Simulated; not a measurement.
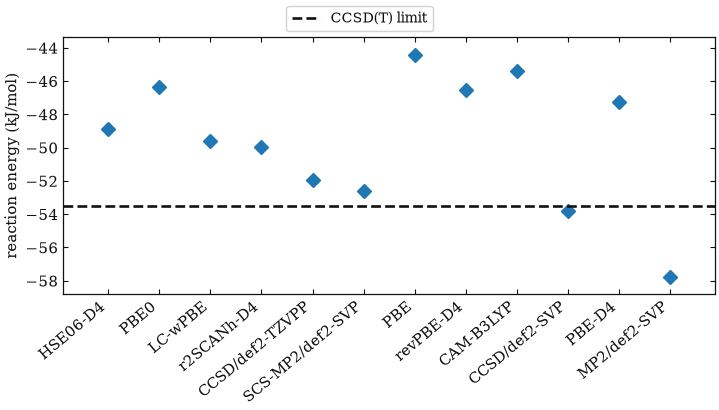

Electronic reaction energy of CH₃Br (CBr) + GeH₄Te ([GeH3][TeH]) → CH₆GeTe ([CH3][GeH2][TeH]) + HBr (Br) (SMILES in brackets) at several levels (functionals in def2-TZVPP unless a basis is named), isolated molecules at PBE0-D4 triple-zeta geometries, minima by their frequencies, no zero-point or thermal terms. The line is frozen-core CCSD(T) at the basis limit (MP2 extrapolated from triple and quadruple zeta, plus CCSD(T) less MP2 in a smaller set). No dispersion term is added to PBE0, LC-wPBE, PBE and CAM-B3LYP. The distance of CCSD/def2-TZVPP, SCS-MP2/def2-SVP, CCSD/def2-SVP and MP2/def2-SVP to the limit includes basis error. Core potentials past Kr.

Which level comes closest to the line (CCSD(T) limit), and which misses most?

Closest CCSD/def2-SVP (−53.8 kJ/mol), against −53.5 kJ/mol; farthest PBE (−44.4 kJ/mol).

Give the values.

```tsv
level	kJ/mol	less CCSD(T) limit
HSE06-D4	−48.9	4.6
PBE0	−46.3	7.1
LC-wPBE	−49.6	3.9
r2SCANh-D4	−49.9	3.5
CCSD/def2-TZVPP	−51.9	1.5
SCS-MP2/def2-SVP	−52.6	0.9
PBE	−44.4	9.1
revPBE-D4	−46.5	6.9
CAM-B3LYP	−45.4	8.1
CCSD/def2-SVP	−53.8	−0.3
PBE-D4	−47.3	6.2
MP2/def2-SVP	−57.8	−4.3
CCSD(T) limit	−53.5	0.0
```

Known limits of this run: no scalar relativity up to krypton; outer-core shells are correlated without core-valence functions, which makes the correlated values less sure; spin-orbit coupling is left out, and with Te it can shift these values.
